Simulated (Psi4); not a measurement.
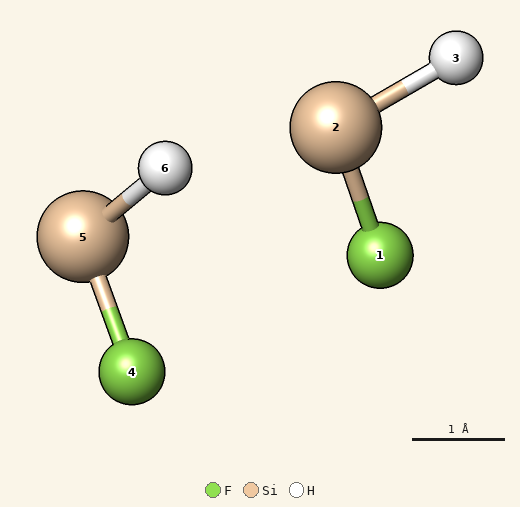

Figure 1. The input geometry (ball-and-stick view, seen at a tilt; atoms are numbered from 1 in the order of the input).

# Run report: Si$_{2}$H$_{2}$F$_{2}$, interaction calculation (part 1 of 2)

Si$_{2}$H$_{2}$F$_{2}$, computed with BLYP/6-31+G*, RKS, dispersion D3(BJ) (Psi4 1.11).

Output:
```
Psi4 1.11 release

  //>>>>>>>>>>>>>>>>>>>>>>>>>>>>>>>>>>>//
  //   ManyBody Setup: N-Body Levels 2 //
  //<<<<<<<<<<<<<<<<<<<<<<<<<<<<<<<<<<<//

    Model chemistry "(auto)" (§A):          5
        Number of 1-body computations:      4 (nocp: 2, cp: 2, vmfc_compute: 0)
        Number of 2-body computations:      1 (nocp: 1, cp: 1, vmfc_compute: 0)

    -----------------------------------------------------------------------
                               Psi4 1.11 release

    h
    h
    h

    -----------------------------------------------------------------------

    Memory:     1.5 GiB
    Threads:    1
                ecpint, einsums, f̶o̶r̶t̶e̶, gauxc, gcp, g̶d̶m̶a̶, geometric, g̶p̶u̶_̶d̶f̶c̶c̶,
                i̶n̶t̶e̶g̶r̶a̶t̶o̶r̶x̶x̶, i̶p̶i̶, libefp, m̶d̶i̶, m̶p̶2̶d̶, m̶r̶c̶c̶, ooo,
                o̶p̶e̶n̶f̶e̶r̶m̶i̶o̶n̶p̶s̶i̶4̶, pcmsolver, p̶s̶i̶4̶f̶o̶c̶k̶c̶i̶, p̶s̶i̶x̶a̶s̶,
                p̶y̶e̶i̶n̶s̶u̶m̶s̶, r̶e̶s̶p̶, s̶i̶m̶i̶n̶t̶, s̶n̶s̶m̶p̶2̶,
                v̶2̶r̶d̶m̶_̶c̶a̶s̶s̶c̶f̶

   => Loading Basis Set <=

    Name: 6-31+G*
    Role: ORBITAL
    Keyword: BASIS

   => BLYP-D3(BJ): Empirical Dispersion <=

        s6 =       1.000000
        s8 =       2.699600
        a1 =       0.429800
        a2 =       4.235900

         ---------------------------------------------------------
                                   SCF
                              RKS Reference
                        1 Threads,   1525 MiB Core
         ---------------------------------------------------------

  ==> Geometry <==

    Molecular point group: c1
    Full point group: C1

    Geometry (in Bohr), charge = 0, multiplicity = 1:

       Center              X                  Y                   Z               Mass
    ------------   -----------------  -----------------  -----------------  -----------------
         F           -2.053244127094     0.086927401771    -1.129867250411    18.998403162730
         SI           0.359936135116     1.230211707673     0.336749195557    27.976926534650
         H            1.693326889239    -1.317139109444     0.793118054855     1.007825032230

  Running in c1 symmetry.

  Rotational constants: A =      1.39351  B =      0.52031  C =      0.37885 [cm^-1]
  Rotational constants: A =  41776.35168  B =  15598.36133  C =  11357.66253 [MHz]
  Nuclear repulsion =   48.194575348987954

  Charge       = 0
  Multiplicity = 1
  Electrons    = 24
  Nalpha       = 12
  Nbeta        = 12

  ==> Algorithm <==

  SCF Algorithm Type is DF.
  DIIS enabled.
  MOM disabled.
  Fractional occupation disabled.
  Guess Type is SAD.
  Energy threshold   = 1.00e-06
  Density threshold  = 1.00e-06
  Integral threshold = 1.00e-12

  ==> Primary Basis <==

  Basis Set: 6-31+G*
    Blend: 6-31+G*
    Number of shells: 20
    Number of basis functions: 44
    Number of Cartesian functions: 44
    Spherical Harmonics?: false
    Max angular momentum: 2

  ==> DFT Potential <==

   => LibXC <=

    Version 7.1.2

   => Composite Functional: BLYP-D3BJ2B <=

    BLYP GGA Exchange-Correlation Functional

    Deriv               =              1
    GGA                 =           TRUE
    Meta                =          FALSE

    Exchange Hybrid     =          FALSE
    MP2 Hybrid          =          FALSE

   => Exchange Functionals <=

    1.0000     XC_GGA_X_B88

   => Correlation Functionals <=

    1.0000     XC_GGA_C_LYP

   => LibXC Density Thresholds  <==

    XC_GGA_C_LYP:  1.00E-14
    XC_GGA_X_B88:  1.00E-15

   => Molecular Quadrature <=

    Radial Scheme          =       TREUTLER
    Pruning Scheme         =           NONE
    Nuclear Scheme         =       TREUTLER

    Blocking Scheme        =         OCTREE
    BS radius alpha        =              1
    Pruning alpha          =              1
    Radial Points          =             75
    Spherical Points       =            302
    Total Points           =          66384
    Total Blocks           =            561
    Max Points             =            255
    Max Functions          =             44
    Weights Tolerance      =       1.00E-15

   => Loading Basis Set <=

    Name: (6-31+G* AUX)
    Role: JKFIT
    Keyword: DF_BASIS_SCF

  ==> Integral Setup <==

  DFHelper Memory: AOs need 0.005 GiB; user supplied 1.039 GiB.
  SCF_SUBTYPE=INCORE selected. In-core MEM_DF algorithm will be used.
  Using in-core AOs.

  ==> MemDFJK: Density-Fitted J/K Matrices <==

    J tasked:                   Yes
    K tasked:                    No
    wK tasked:                   No
    Memory [MiB]:              1064
    Algorithm:                 Core
    Schwarz Cutoff:           1E-12
    Mask sparsity (%):       0.1033
    Fitting Condition:        1E-10

   => Auxiliary Basis Set <=

  Basis Set: (6-31+G* AUX)
    Blend: HEAVY-AUG-CC-PVDZ-JKFIT
    Number of shells: 77
    Number of basis functions: 276
    Number of Cartesian functions: 276
    Spherical Harmonics?: false
    Max angular momentum: 3

  Cached 100.0% of DFT collocation blocks in 0.078 [GiB].

  Minimum eigenvalue in the overlap matrix is 2.6353871100E-03.
  Reciprocal condition number of the overlap matrix is 4.3134699887E-04.
    Using symmetric orthogonalization.

  ==> Pre-Iterations <==

  SCF Guess: Superposition of Atomic Densities via on-the-fly atomic UHF (no occupation information).

   -------------------------
    Irrep   Nso     Nmo
   -------------------------
     A         44      44
   -------------------------
    Total      44      44
   -------------------------

  ==> Iterations <==

                           Total Energy        Delta E     RMS |[F,P]|

   @DF-RKS iter SAD:  -389.53113059653987   -3.89531e+02   0.00000e+00
   @DF-RKS iter   1:  -389.82945419239945   -2.98324e-01   1.07087e-02 ADIIS/DIIS
   @DF-RKS iter   2:  -389.32145227682514    5.08002e-01   2.95440e-02 ADIIS/DIIS
   @DF-RKS iter   3:  -389.90984790298177   -5.88396e-01   1.95920e-03 ADIIS/DIIS
   @DF-RKS iter   4:  -389.91427260726442   -4.42470e-03   5.84287e-04 ADIIS/DIIS
   @DF-RKS iter   5:  -389.91461684795200   -3.44241e-04   9.88660e-05 DIIS
   @DF-RKS iter   6:  -389.91462399329595   -7.14534e-06   2.29747e-05 DIIS
   @DF-RKS iter   7:  -389.91462453772897   -5.44433e-07   3.84961e-06 DIIS
   @DF-RKS iter   8:  -389.91462456540006   -2.76711e-08   4.38667e-07 DIIS
  Energy and wave function converged.

  ==> Post-Iterations <==

   Electrons on quadrature grid:
      Ntotal   =   24.0000013260 ; deviation = 1.326e-06

    Orbital Energies [Eh]
    ---------------------

    Doubly Occupied:

       1A    -65.549048     2A    -24.324777     3A     -5.110619
       4A     -3.534978     5A     -3.530275     6A     -3.523788
       7A     -1.092703     8A     -0.488005     9A     -0.395198
      10A     -0.392439    11A     -0.358160    12A     -0.213258

    Virtual:

      13A     -0.128097    14A     -0.035874    15A      0.004235
      16A      0.035572    17A      0.045129    18A      0.059517
      19A      0.081699    20A      0.206057    21A      0.207645
      22A      0.216606    23A      0.291713    24A      0.326424
      25A      0.328230    26A      0.336120    27A      0.387095
      28A      0.518104    29A      0.577329    30A      0.578601
      31A      0.640406    32A      0.809729    33A      0.994948
      34A      1.433567    35A      1.446893    36A      1.504733
      37A      1.753101    38A      1.759443    39A      1.909758
      40A      1.913288    41A      1.925584    42A      2.670036
      43A      2.860725    44A      5.135351

    Final Occupation by Irrep:
              A
    DOCC [    12 ]
    NA   [    12 ]
    NB   [    12 ]

  @DF-RKS Final Energy:  -389.91462456540006

   => Energetics <=

    Nuclear Repulsion Energy =             48.1945753489879536
    One-Electron Energy =                -636.5377582310807156
    Two-Electron Energy =                 230.1068749327785667
    DFT Exchange-Correlation Energy =     -31.6761500175926614
    Empirical Dispersion Energy =          -0.0021665984932862
    VV10 Nonlocal Energy =                  0.0000000000000000
    Total Energy =                       -389.9146245654000609

Computation Completed

Properties will be evaluated at   0.000000,   0.000000,   0.000000 [a0]

Properties computed using the SCF density matrix

 Multipole Moments:

 ------------------------------------------------------------------------------------
     Multipole            Electronic (a.u.)      Nuclear  (a.u.)        Total (a.u.)
 ------------------------------------------------------------------------------------

 L = 1.  Multiply by 2.5417464519 to convert [e a0] to [Debye]
 Dipole X            :         12.1068811          -11.7467644            0.3601168
 Dipole Y            :        -16.6222610           16.6881714            0.0659105
 Dipole Z            :          4.8684015           -4.6611985            0.2072030
 Magnitude           :                                                    0.4206677

 ------------------------------------------------------------------------------------

	total time  =          2 seconds =       0.03 minutes

    Psi4 run time: 0:00:01.48

    -----------------------------------------------------------------------
                               Psi4 1.11 release

    h
    h
    h

    -----------------------------------------------------------------------

    Memory:     1.5 GiB
    Threads:    1
                ecpint, einsums, f̶o̶r̶t̶e̶, gauxc, gcp, g̶d̶m̶a̶, geometric, g̶p̶u̶_̶d̶f̶c̶c̶,
                i̶n̶t̶e̶g̶r̶a̶t̶o̶r̶x̶x̶, i̶p̶i̶, libefp, m̶d̶i̶, m̶p̶2̶d̶, m̶r̶c̶c̶, ooo,
                o̶p̶e̶n̶f̶e̶r̶m̶i̶o̶n̶p̶s̶i̶4̶, pcmsolver, p̶s̶i̶4̶f̶o̶c̶k̶c̶i̶, p̶s̶i̶x̶a̶s̶,
                p̶y̶e̶i̶n̶s̶u̶m̶s̶, r̶e̶s̶p̶, s̶i̶m̶i̶n̶t̶, s̶n̶s̶m̶p̶2̶,
                v̶2̶r̶d̶m̶_̶c̶a̶s̶s̶c̶f̶

  ==> Geometry <==

    Molecular point group: c1
    Full point group: C1

    Geometry (in Bohr), charge = 0, multiplicity = 1:

       Center              X                  Y                   Z               Mass
    ------------   -----------------  -----------------  -----------------  -----------------
         F           -5.128962368889     6.454718629465     2.309887832192    18.998403162730
         SI          -2.196920004412     7.225084381769     2.008098569957    27.976926534650
         H           -1.292232519111     6.023615408464     4.500722918480     1.007825032230

  Running in c1 symmetry.

  Rotational constants: A =      0.54834  B =      0.01969  C =      0.01910 [cm^-1]
  Rotational constants: A =  16438.87716  B =    590.26704  C =    572.57079 [MHz]
  Nuclear repulsion =   48.194782621720606

  Charge       = 0
  Multiplicity = 1
  Electrons    = 24
  Nalpha       = 12
  Nbeta        = 12

   => Molecular Quadrature <=

    Radial Scheme          =       TREUTLER
    Pruning Scheme         =           NONE
    Nuclear Scheme         =       TREUTLER

    Blocking Scheme        =         OCTREE
    BS radius alpha        =              1
    Pruning alpha          =              1
    Radial Points          =             75
    Spherical Points       =            302
    Total Points           =          66388
    Total Blocks           =            563
    Max Points             =            254
    Max Functions          =             44
    Weights Tolerance      =       1.00E-15

   => Auxiliary Basis Set <=

  Basis Set: (6-31+G* AUX)
    Blend: HEAVY-AUG-CC-PVDZ-JKFIT
    Number of shells: 77
    Number of basis functions: 276
    Number of Cartesian functions: 276
    Spherical Harmonics?: false
    Max angular momentum: 3

  Cached 100.0% of DFT collocation blocks in 0.078 [GiB].

  Minimum eigenvalue in the overlap matrix is 2.6349592026E-03.
  Reciprocal condition number of the overlap matrix is 4.3167198566E-04.
    Using symmetric orthogonalization.

  ==> Iterations <==

                           Total Energy        Delta E     RMS |[F,P]|

   @DF-RKS iter SAD:  -389.53113660189695   -3.89531e+02   0.00000e+00
   @DF-RKS iter   1:  -389.82945369688366   -2.98317e-01   1.07087e-02 ADIIS/DIIS
   @DF-RKS iter   2:  -389.32147293052094    5.07981e-01   2.95436e-02 ADIIS/DIIS
   @DF-RKS iter   3:  -389.90984750607993   -5.88375e-01   1.95915e-03 ADIIS/DIIS
   @DF-RKS iter   4:  -389.91427213448895   -4.42463e-03   5.84275e-04 ADIIS/DIIS
   @DF-RKS iter   5:  -389.91461636156987   -3.44227e-04   9.88625e-05 DIIS
   @DF-RKS iter   6:  -389.91462350641712   -7.14485e-06   2.29744e-05 DIIS
   @DF-RKS iter   7:  -389.91462405083115   -5.44414e-07   3.84952e-06 DIIS
   @DF-RKS iter   8:  -389.91462407850048   -2.76693e-08   4.38651e-07 DIIS
  Energy and wave function converged.

  ==> Post-Iterations <==

   Electrons on quadrature grid:
      Ntotal   =   24.0000013254 ; deviation = 1.325e-06

    Final Occupation by Irrep:
              A
    DOCC [    12 ]
    NA   [    12 ]
    NB   [    12 ]

  @DF-RKS Final Energy:  -389.91462407850048

   => Energetics <=

    Nuclear Repulsion Energy =             48.1947826217206057
    One-Electron Energy =                -636.5381575637762808
    Two-Electron Energy =                 230.1070710549137175
    DFT Exchange-Correlation Energy =     -31.6761535931864842
    Empirical Dispersion Energy =          -0.0021665981720438
    VV10 Nonlocal Energy =                  0.0000000000000000
    Total Energy =                       -389.9146240785004807

Computation Completed

Properties will be evaluated at   0.000000,   0.000000,   0.000000 [a0]

Properties computed using the SCF density matrix

 Multipole Moments:

 ------------------------------------------------------------------------------------
     Multipole            Electronic (a.u.)      Nuclear  (a.u.)        Total (a.u.)
 ------------------------------------------------------------------------------------

 L = 1.  Multiply by 2.5417464519 to convert [e a0] to [Debye]
 Dipole X            :         78.6237407          -78.2097739            0.4139668
 Dipole Y            :       -165.2059013          165.2672644            0.0613631
 Dipole Z            :        -53.3605340           53.4030934            0.0425593
 Magnitude           :                                                    0.4206486

 ------------------------------------------------------------------------------------

	total time  =          1 seconds =       0.02 minutes

    Psi4 run time: 0:00:01.02

    -----------------------------------------------------------------------
                               Psi4 1.11 release

    h
    h
    h

    -----------------------------------------------------------------------

    Memory:     1.5 GiB
    Threads:    1
                ecpint, einsums, f̶o̶r̶t̶e̶, gauxc, gcp, g̶d̶m̶a̶, geometric, g̶p̶u̶_̶d̶f̶c̶c̶,
                i̶n̶t̶e̶g̶r̶a̶t̶o̶r̶x̶x̶, i̶p̶i̶, libefp, m̶d̶i̶, m̶p̶2̶d̶, m̶r̶c̶c̶, ooo,
                o̶p̶e̶n̶f̶e̶r̶m̶i̶o̶n̶p̶s̶i̶4̶, pcmsolver, p̶s̶i̶4̶f̶o̶c̶k̶c̶i̶, p̶s̶i̶x̶a̶s̶,
                p̶y̶e̶i̶n̶s̶u̶m̶s̶, r̶e̶s̶p̶, s̶i̶m̶i̶n̶t̶, s̶n̶s̶m̶p̶2̶,
                v̶2̶r̶d̶m̶_̶c̶a̶s̶s̶c̶f̶

  ==> Geometry <==

    Molecular point group: c1
    Full point group: C1

    Geometry (in Bohr), charge = 0, multiplicity = 1:
```

Cost: the Psi4 run behind this (6 atoms in its input) took 16 s on one thread of AMD EPYC 7B13 (Zen 3). The host was shared with other jobs.
